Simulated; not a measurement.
# Layer-resolved density of states of three layers of 2H-MoS₂

The density of states of three layers of 2H-MoS₂, projected onto the atoms of each layer (PBE-D3(BJ), 54 × 54 k-points in the plane). Symbols along the top name the layers, the dashed line is the valence edge. The brightest or darkest 1 % of values share one colour.

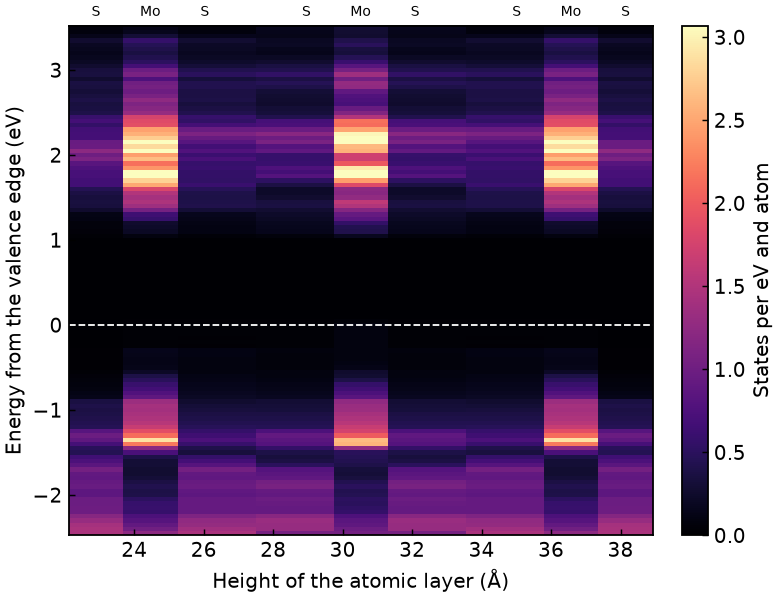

On this mesh of k-points the gap is 1.00 eV, and no layer has states in it. In the top 1 eV of the valence band the Mo layers at 24.5, 30.5 and 36.6 Å have the most states per atom (0.38 per eV), in the lowest 1 eV of the conduction band the Mo layers at 24.5, 30.5 and 36.6 Å (1.45).

Values given without a source come from calculations.

The run (SCF, bands and DOS, PBE-D3(BJ), MoS2, 9 atoms, k-mesh 54×54×1, cutoff 420 eV) took 7.1 min on 4 threads of Arm Neoverse V1, shared host.
